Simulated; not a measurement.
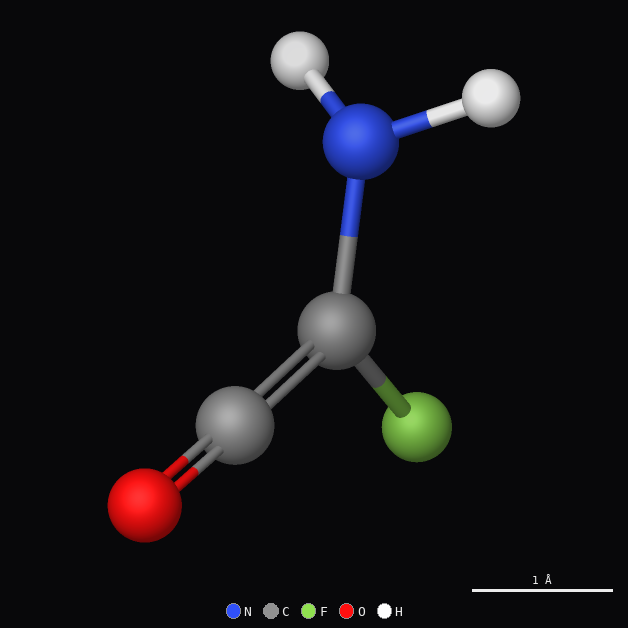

The structure as it stands in the input.

The calculation was set up as follows.

```yaml
crystal:
  periodic: [false, false, false]
  atoms:
    - {symbol: N, position_ang: [0.682569, -0.028660, 0.798708]}
    - {symbol: C, position_ang: [-0.331024, -0.185198, -0.106576]}
    - {symbol: F, position_ang: [-1.365588, -1.045955, 0.128129]}
    - {symbol: C, position_ang: [-0.339776, 0.492488, -1.237067]}
    - {symbol: O, position_ang: [-0.322739, 1.101497, -2.224429]}
    - {symbol: H, position_ang: [0.439445, 0.417083, 1.671665]}
    - {symbol: H, position_ang: [1.298314, -0.819256, 0.923870]}
basis:
  gaussian: {orbitals: "6-31G*"}
magnetization: {spin_polarized: true, initial_magnetization: 0}
hamiltonian: {xc: {name: BLYP}, dispersion: d3bjatm}
md: {timestep: 2 fs, n_steps: 50, ensemble: nve, temperature: 700, initial_velocities: maxwell_boltzmann, seed: 278}
```

It was started with:

```sh
dft run in.yaml --threads 2 --pin off --events-out ev --progress --plain --max-ram 4352MiB
```

Output (its end):

```
mean field -8356.52299372 eV, -307.0965557645 hartree, gradient 2.4e-5 eV, S^2 0.000000; 1 other end points of the search recorded, 0 dependent functions left out
the calculation of the forces begins
reference -8356.52319126 eV, -307.0965630239 hartree; 19, 19 occupied and 60, 60 virtual orbitals, 853 factors
md step    50: t =   100.00 fs  T =   523.9 K  F+E_penalty+E_count = -8356.75069025 eV  E_kin = 0.338587 eV  conserved = -8356.41210315 eV  (33 SCF iters, 5 dispersion substeps)
Total energy: -8356.75088779 eV, -307.1049307170 hartree
Atom 0 at     0.691754     0.030317     0.786477 Å, force    -0.019731     0.724779     0.944872 eV/Å
Atom 1 at    -0.261772    -0.278065    -0.116226 Å, force    -1.192941    -0.173842    -1.503772 eV/Å
Atom 2 at    -1.426440    -1.049621     0.120230 Å, force     0.520093    -0.342323     0.342757 eV/Å
Atom 3 at    -0.322076     0.426956    -1.247874 Å, force    -0.065434     0.566709     0.319272 eV/Å
Atom 4 at    -0.333731     1.149281    -2.188347 Å, force     0.093038    -0.168236    -0.444014 eV/Å
Atom 5 at     0.370403     0.471998     1.639511 Å, force    -0.056213     0.435438     0.406903 eV/Å
Atom 6 at     1.525007    -0.495629     0.945906 Å, force     0.721188    -1.042525    -0.066018 eV/Å
Dipole moment:     0.355473    -0.040142     0.469322 e Å
```

The run converged.

Run time: the calculation behind this (7 atoms in its input) took 80 s on 2 threads of Arm Neoverse V1. The host was shared, so the time is rough. The program was a development build.
